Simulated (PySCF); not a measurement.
# C2H5AlFN: excited-state calculation

C2H5AlFN, computed with TDA HF/pcseg-1, vertical, gas phase, core orbitals frozen in the response (PySCF 2.14.0).

The geometry comes from this level: GFN2-xTB. It belongs to a series of runs on one base structure; here: HF/pcseg-1; 3 states, TDA; grid level 1; conv 1e-06.

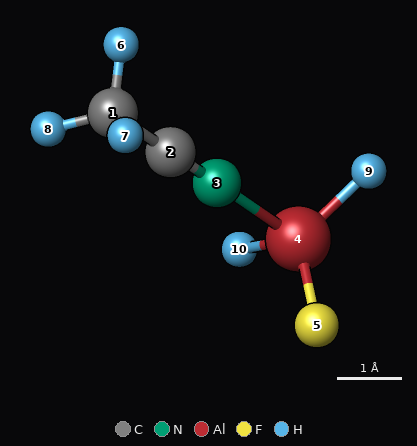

Fig. 1: The structure (ball-and-stick view, seen at a tilt; atoms are numbered from 1 in the order of the input). Sticks mark near contacts. Bond lengths as drawn: Al–F 1.66 Å, Al–H 1.54 Å, Al–N 2.01 Å, C–C 1.42 Å, C–H 1.09 Å and C–N 1.14 Å.

### Input
```
{"job": {"kind": "uv", "xc": "HF", "basis": "pcseg-1", "nstates": 3, "ntriplets": 5, "tda": true, "scf": {"conv": 1e-06}, "grid": 1}, "charge": 0, "multiplicity": 1}
C     -2.183634     0.073061    -0.154191
C     -0.764681     0.037338    -0.062530
N      0.377458     0.020066     0.008793
Al     2.380185    -0.046337     0.147434
F      2.500527    -1.526301     0.888781
H     -2.528614     1.099916    -0.031686
H     -2.615177    -0.551557     0.628011
H     -2.495964    -0.300428    -1.129521
H      2.608756     1.193892     1.038124
H      2.730027     0.005005    -1.355742
```

The first line tells a small driver script what to run in PySCF; the rest is the geometry in Å.

Run as:
```bash
OMP_NUM_THREADS=1 python <driver script> task.json out
```

### Log
```
final grid: 39496 points
cycle   1  E = -474.3195055225  dE =  4.265e-01  |g| = 6.854e-01  |ddm| = 2.880e+00
cycle   2  E = -474.4050123953  dE = -8.551e-02  |g| = 4.803e-01  |ddm| = 8.332e-01
cycle   3  E = -474.4475234188  dE = -4.251e-02  |g| = 7.672e-02  |ddm| = 3.398e-01
cycle   4  E = -474.4493216313  dE = -1.798e-03  |g| = 4.048e-02  |ddm| = 1.032e-01
cycle   5  E = -474.4496854786  dE = -3.638e-04  |g| = 6.918e-03  |ddm| = 3.831e-02
cycle   6  E = -474.4497022179  dE = -1.674e-05  |g| = 2.846e-03  |ddm| = 9.201e-03
cycle   7  E = -474.4497048928  dE = -2.675e-06  |g| = 5.597e-04  |ddm| = 4.332e-03
cycle   8  E = -474.4497049975  dE = -1.047e-07  |g| = 8.600e-05  |ddm| = 9.083e-04
converged SCF energy = -474.4497049975

Static polarisability (au): isotropic 42.538, principal 33.763 37.700 56.151

Singlet excitations
state   eV       nm        f      main configurations
  1   7.6218    162.7   0.00039   H-3->L+1 0.29, H->L+1 0.14, H-2->L+2 0.13
  2   8.0313    154.4   0.00070   H-2->L+2 0.45, H->L 0.10, H->L+1 0.09
  3   8.0779    153.5   0.00766   H-3->L+2 0.32, H-2->L+1 0.21, H->L+2 0.11

Triplet excitations (Tamm-Dancoff, eV): 5.7912 6.7565 6.7710 7.5811 7.7942
```

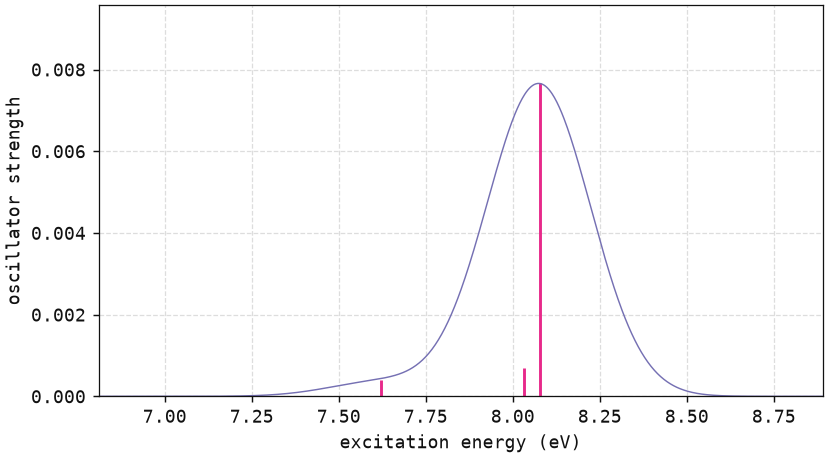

Fig. 2: Computed excitations as sticks (degenerate states added up, dark ones marked on the axis), with a Gaussian envelope of 0.35 eV full width at half maximum, scaled to the tallest. Of the 3 states the lowest lies at 7.62 eV (f = 0.000); the strongest line is at 8.08 eV, or 153 nm (f = 0.008).

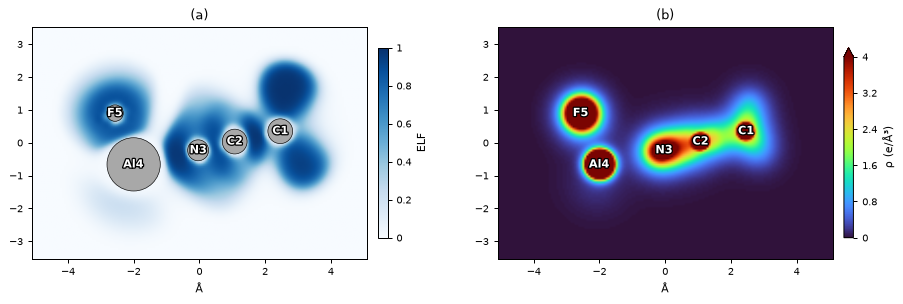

Fig. 3: (a) electron localisation function; (b) electron density on the plane of atoms N3, Al4 and F5. Grey discs, where drawn, cover atomic cores. C–N (1.14 Å): ρ is about 3.6 e/Å³ halfway; the ELF peaks at about 0.90 between the atoms; a multiple bond by its length, whose ELF region spreads away from the axis. C–C (1.42 Å): ρ at the midpoint is about 2 e/Å³; the ELF peaks at about 1 between the atoms, as expected for localised, shared-pair bonding. Al–N (2.01 Å): ρ at the midpoint is about 0.43 e/Å³; the ELF peaks at about 0.95 in the valence shell of N, 0.7 Å from its nucleus, and is about 0.65 at the midpoint.

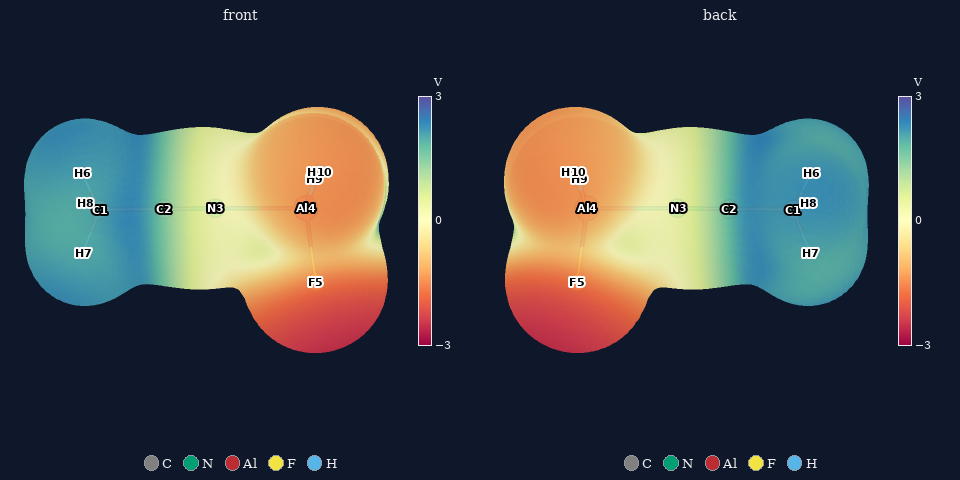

Fig. 4: The electrostatic potential painted on the density surface at 0.002 e/bohr³, seen at a tilt and from behind; red is negative and blue positive. Its dipole moment is 9.27 D.

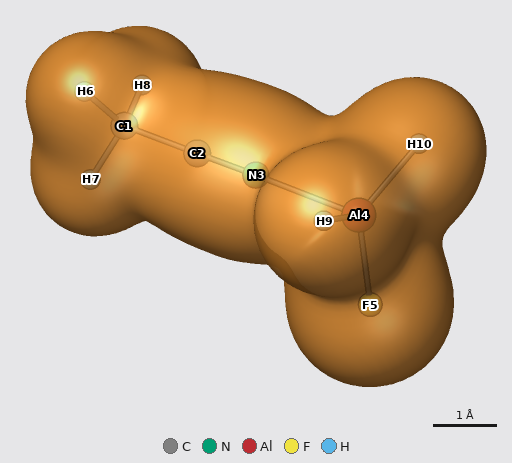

Fig. 5: Isosurface of the total electron density at 0.05 e/Å³ (orange), seen at a tilt. At this value the surface is in one piece. On the grid the lowest density along these lines, outside the cores, is 3.3 e/Å³ (C–N, 1.14 Å), 1.9 e/Å³ (C–C, 1.42 Å), 0.68 e/Å³ (Al–F, 1.66 Å) and 0.31 e/Å³ (Al–N, 2.01 Å).

### Results in brief

| quantity | value |
| --- | --- |
| outcome | converged |
| total energy | −474.449705 hartree |
| HOMO | −10.49 eV |
| LUMO | 2.65 eV |
| dipole moment | 9.27 D |
| mean polarisability | 42.54 a.u. |
| lowest singlet excitation | 7.62 eV |
| hardware | 1 CPU thread, shared host |
| wall time | 4.2 s |
| peak memory | 0.4 GiB |

Settings chosen away from the usual ones: HF/pcseg-1; 3 states, TDA; grid level 1; conv 1e-06.

Hardware used: one thread of Arm Neoverse V1. The machine was shared with other jobs.
